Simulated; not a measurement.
## Single-point calculation of ThSb

ThSb (Fm-3m, 2 atoms in the cell), computed with DFT PBE, scalar-relativistic, plane waves, PAW, no spin polarisation.

It belongs to a series of runs on one base structure; here: volume 32.304 Å³/atom.

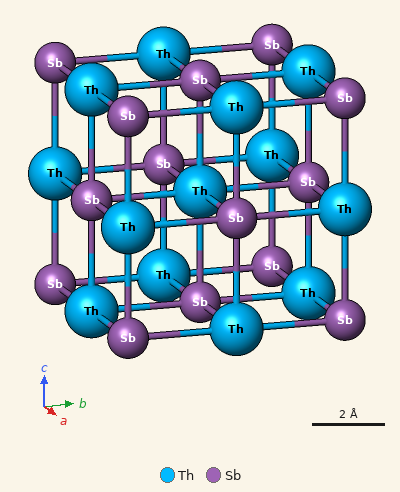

*The structure as given in the input (ball-and-stick view of the cell 4 times as large as that of the calculation, set on its symmetry axes, seen slightly off an axis).*

Near neighbours in the crystal (not all of them lie inside the picture): Th has 6 Sb at 3.18 Å; Sb has 6 Th at 3.18 Å.

Input
```yaml
crystal:
  lattice:
    - [0.0, 3.1848230794, 3.1848230794]
    - [3.1848230794, 0.0, 3.1848230794]
    - [3.1848230794, 3.1848230794, 0.0]
  atoms:
    - { symbol: Th, position: [0.5, 0.5, 0.5] }
    - { symbol: Sb, position: [0.0, 0.0, 0.0] }
basis:
  ecutwfc: 420
  ecutrho_ratio: 4
kpoints:
  mp_grid: { grid: [10, 10, 10] }
hamiltonian:
  xc: pbe
scf:
  occupations: { method: gaussian, width: 0.05 }
output:
  forces: true
  stress: true
  eigenvalues: true
```

Hardware: 8 threads of AMD EPYC (Zen 3), 32 GiB of memory available, shared host.

Launch command:
```bash
dft run input.yaml --threads 8 --pin off --max-ram 15360MiB --backend cpu --events-out ev --progress --plain --runs-dir out
```

Log
```
Engine: dft, x86_64-unknown-linux-gnu
Pseudopotentials: kind: paw
Pseudopotential: Th, paw, valence charge 12, recommended cutoff 420 eV (normal), Th.paw
Pseudopotential: Sb, paw, valence charge 15, recommended cutoff 420 eV (normal), Sb.paw
Functional definition: PBE
  parameter kappa = 0.804
  parameter beta = 0.06672455060314922
  exchange = pbe_x(kappa = kappa, mu = beta*pi^2/3)
  correlation = pbe_c(beta = beta)
Crystal: 2 atoms, lattice volume = 64.608 Å³
Basis set: ecut = 420 eV, 1243 PW (Γ), exchange–correlation on 64×64×64 points (8 copies of the dense FFT grid, shifted against one another)
Bands: 18, of which v1, the nominal top of the filled ones, is band 14 counted from 1 (13 counted from 0)
Symmetry: 48 space group operations
Space group: Fm-3m (ITA 225), of the structure as read, at distance tolerance 4.0e-5 Å
k-points: 47 of 1000
Non-local potential: Th, projectors of the file, l = 0: 3, l = 1: 2, l = 2: 2, l = 3: 3
Non-local potential: Sb, projectors of the file, l = 0: 2, l = 1: 2, l = 2: 2, l = 3: 2
PAW form: soft (Blöchl's): semilocal exchange-correlation on the pseudo side does not see the compensation charge
PAW one-centre angular grid: Th, 590 points (default); XC on 64 Gauss nodes
PAW one-centre angular grid: Sb, 590 points (default); XC on 64 Gauss nodes
Initial density: superposition of atomic densities (neutral atoms: chi_scale 0, normalization atom), corrected by the library's trained network
Initial wavefunctions: pseudopotential atomic-orbital guess
Functional: x = pbe(κ = 0.804, μ = 0.2195149727645171), c = pbe(β = 0.06672455060314922)
SCF iter   1: F=—  HF=-19719.971499 eV  |F-HF|=—  |Δ(HF+E_count)|=         —  Δρ=1.05e-3  dr2=4.98e-4  ethr=1.77e-3  ⟨swp⟩=5.7  Hψ=3756  notcnv=0
preconditioner: auto → none  [insulator: Δε(μ)=0.062 eV  Ē_g=5.104 eV  σ=0.050 eV  W_gap=0.51  n_scr=14 (ndim 8)  ℏωp=13.9 eV  f_vac=0.000  D(μ)=1.40/eV (n_scr^D=14)  ε∞_Penn≈8.4]
SCF iter   2: F=—  HF=-19719.970334 eV  |F-HF|=—  |Δ(HF+E_count)|=   1.16e-3  Δρ=6.04e-4  dr2=2.16e-4  ethr=1.84e-6  ⟨swp⟩=2.6  Hψ=2097  notcnv=0  defer=8
SCF iter   3: F=—  HF=-19719.970298 eV  |F-HF|=—  |Δ(HF+E_count)|=   3.67e-5  Δρ=3.34e-4  dr2=2.44e-5  ethr=7.98e-7  ⟨swp⟩=3.0  Hψ=1494  notcnv=0  defer=8
SCF iter   4: F=—  HF=-19719.970342 eV  |F-HF|=—  |Δ(HF+E_count)|=   4.41e-5  Δρ=1.43e-4  dr2=8.83e-6  ethr=9.02e-8  ⟨swp⟩=2.0  Hψ=1427  notcnv=0  defer=8
SCF iter   5: F=—  HF=-19719.970337 eV  |F-HF|=—  |Δ(HF+E_count)|=   4.51e-6  Δρ=6.11e-5  dr2=1.73e-6  ethr=3.27e-8  ⟨swp⟩=2.4  Hψ=1544  notcnv=0  defer=8
SCF iter   6: F=-19719.970336 eV  HF=-19719.970336 eV  |F-HF|=8.87e-8  |Δ(HF+E_count)|=   9.18e-7  Δρ=1.51e-5  dr2=8.37e-8  ethr=3.70e-10  ⟨swp⟩=5.0  Hψ=4117  notcnv=0
SCF 1 converged in 6 iterations: F = -19719.970336 eV  dr2 = 8.37e-8
  greatest PAW one-centre occupation: 0.995 electrons in one spin orbital (limit 2), on the Sb atom at site 1 (counted from 0), in its partial waves of l = 2
SCF converged after 6 iterations
Free energy (F): -19719.970336 eV
Harris-Foulkes:  -19719.970336 eV  (|F-HF|=8.87e-8)
Internal energy: -19719.968590 eV  (E = F + TS)
E sigma→0 (E₀):  -19719.969463 eV
Entropy (-TS):   -0.001746 eV (-0.873 meV/atom)
Fermi energy:    12.680991 eV
--- Per-component energies (eV) ---
  E_band       = -170.090092
  E_kinetic    = 432.049347
  E_local      = -2025.301412  (includes V_loc(G=0)·N_el)
  E_nonlocal   = 522.899274
  E_hartree    = 859.267350
  E_xc         = -526.778146
  E_vxc        = -273.265539  (∫ρ·V_xc dr)
  E_paw        = -16626.357227  (= ΣΔE_a)
  E_vpaw       = -544.992510  (= ΣTr[D̂ρ^β])
  E_aug_tail   = -0.000002  (compensation charges beyond the density's cutoff)
  E_ewald      = -2355.747775
  E_smearing   = -0.001746  (= −TS)
  E_closure    = 0.000000  (closes the sum)
  Σ components = -19719.970336   (vs F -19719.970336, Δ=0.00e0)
--- Forces (eV/Å), atoms counted from 1 ---
  atom   1  Th     0.00000000    -0.00000000    -0.00000000
  atom   2  Sb    -0.00000000     0.00000000    -0.00000000
  max |Σ_I F_I| component: 5.32e-30 eV/Å
--- Stress (GPa, compression-positive) ---
       -0.000499       0.000000       0.000000
       -0.000000      -0.000499       0.000000
        0.000000      -0.000000      -0.000499
  P = ⅓ Tr σ = -0.0005 GPa (-0.005 kbar)
--- Band table (eV; the first three rows and the last of 47) ---
  k-point 0: bands = ["-27.6205", "-15.9784", "-15.9784", "-15.9355", "-15.9355", "-15.9355", "-5.4220", "-5.4220", "-5.4220", "2.2703", "11.4629", "11.4629", "11.4629", "12.6542", "12.6542", "12.6542", "13.5285", "13.5285"]
  k-point 1: bands = ["-27.6194", "-15.9788", "-15.9788", "-15.9355", "-15.9353", "-15.9353", "-5.4679", "-5.4223", "-5.4223", "2.4126", "10.9150", "11.1539", "11.1539", "12.6403", "12.7759", "12.7759", "13.7295", "13.7295"]
  k-point 2: bands = ["-27.6164", "-15.9799", "-15.9799", "-15.9353", "-15.9348", "-15.9348", "-5.5834", "-5.4231", "-5.4231", "2.8028", "9.8822", "10.5907", "10.5907", "12.6422", "13.0608", "13.0608", "14.0079", "14.0079"]
  k-point 46: bands = ["-27.6059", "-15.9799", "-15.9737", "-15.9350", "-15.9333", "-15.9313", "-5.6802", "-5.6202", "-5.5622", "3.3869", "9.5323", "10.1876", "10.2541", "12.7370", "13.4638", "14.0199", "14.0672", "14.1613"]
```

Key numbers

- outcome: converged
- space group (tolerance 0.01 Å): Fm-3m (225)
- electrons treated: 27
- free energy: −19719.9703 eV
- Fermi energy: 12.681 eV
- gap on the k-point mesh: none (metallic)
- pressure: 0.00 GPa
- largest force (length of the vector): under 0.001 eV/Å
- wall time: 0.54 s (CPU time 2.8 s)
- peak memory: 0.5 GiB

Remarks

Spin–orbit coupling is left out, which matters for Th.
